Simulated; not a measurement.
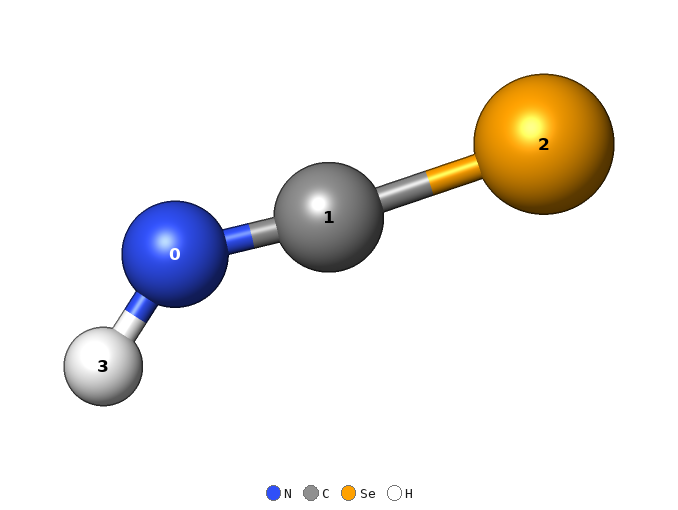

The picture shows the input geometry. Atoms are numbered from 0, in the order of the input.

The calculation was set up as follows.

```yaml
crystal:
  periodic: [false, false, false]
  atoms:
    - {symbol: N, position_ang: [-0.418413, 0.463381, -0.563075]}
    - {symbol: C, position_ang: [0.334675, -0.176739, 0.102537]}
    - {symbol: Se, position_ang: [1.527334, -1.062856, 0.954396]}
    - {symbol: H, position_ang: [-1.388096, 0.715915, -0.514160]}
basis:
  gaussian: {orbitals: def2-SVP}
hamiltonian: {xc: {name: PBE}}
md: {timestep: 0.5 fs, n_steps: 30, ensemble: nvt_langevin, temperature: 700, initial_velocities: maxwell_boltzmann, friction: 0.01, seed: 783}
```

Command:

```sh
dft run in.yaml --threads 2 --pin off --events-out ev --progress --plain --max-ram 4352MiB
```

Result (its end):

```
mean field -67869.63583192 eV, -2494.1631131315 hartree, gradient 8.7e-6 eV, S^2 0.000000; 1 other end points of the search recorded, 0 dependent functions left out
the calculation of the forces begins
reference -67869.63585322 eV, -2494.1631139143 hartree; 24, 24 occupied and 41, 41 virtual orbitals, 734 factors
md step    30: t =    15.00 fs  T =   517.1 K  F+E_penalty+E_count = -67869.63583192 eV  E_kin = 0.267385 eV  (27 SCF iters)
Total energy: -67869.63585322 eV, -2494.1631139143 hartree
Atom 0 at    -0.454725     0.491678    -0.644594 Å, force     1.052817    -0.835360     0.758955 eV/Å
Atom 1 at     0.402113    -0.127914    -0.001221 Å, force    -1.137395    -0.131659    -0.035238 eV/Å
Atom 2 at     1.518422    -1.058632     0.988733 Å, force    -0.491799     0.811474    -0.779207 eV/Å
Atom 3 at    -1.452326     0.259214    -0.797279 Å, force     0.576378     0.155545     0.055490 eV/Å
Dipole moment:    -0.378401    -0.053757    -0.080589 e Å
```

The run converged.

The run behind this (4 atoms in its input) needed 18 s of wall time on 2 threads of Arm Neoverse V2. The host was shared, and the program was a development build.
